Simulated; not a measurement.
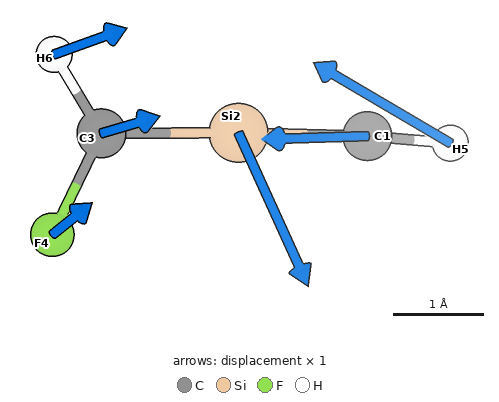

This is a relaxation of C$_{2}$H$_{2}$FSi (charge +1). The starting structure is drawn; blue arrows show the displacements, at their true length. The two geometries are superimposed by the best rigid fit.

Style: ball-and-stick. Shown at a tilt.

Method: RKS PBE0-D4/def2-TZVP.

Input
```yaml
crystal:
  periodic: [false, false, false]
  atoms:
    - {symbol: C, position_ang: [-0.657180, 1.259570, -1.517590]}
    - {symbol: Si, position_ang: [-0.084760, 0.277530, -0.248730]}
    - {symbol: C, position_ang: [0.492540, -0.797300, 1.086620]}
    - {symbol: F, position_ang: [-0.021810, -1.993390, 1.239820]}
    - {symbol: H, position_ang: [-1.024170, 1.821460, -2.355480]}
    - {symbol: H, position_ang: [1.295380, -0.567880, 1.795350]}
basis:
  gaussian: {orbitals: def2-TZVP}
total_charge: 1
hamiltonian: {xc: pbe0, dispersion: d4}
relax: {f_tol: 0.005, max_steps: 200}
```

Command:
```bash
dft run in.yaml --threads 2 --pin off --events-out ev --progress --plain --max-ram 4352MiB
```

**What happened in the run?**

The atom that moves furthest after the best rigid fit is H5 (2.04 Å). By element the largest moves are H 2.04 Å, Si 1.98 Å, C 1.42 Å, F 0.66 Å. Some distances before and after: C1–C3 3.512 → 1.351 Å, Si2–C3 1.809 → 2.774 Å, C1–Si2 1.704 → 1.791 Å, C1–H5 1.074 → 1.091 Å. New bonds form, among them: C1–C3 (3.51 → 1.35 Å). Bonds break, among them: Si2–C3 (1.81 → 2.77 Å). Among the angles between lasting bonds that change: Si2–C1–H5 176.3° → 120.4°. The energy falls by 108.9 kcal/mol in 39 accepted moves (43 points after the start). Largest force component: 2.6 eV/Å at the start, 0.00037 eV/Å at the end. The line search rejected the trial steps at points 1, 4, 10, 42 of the run, counted from 0. Cost: 2.9 min on 2 threads of Intel Xeon Platinum 8259CL @ 2.50GHz, with other jobs on the host.
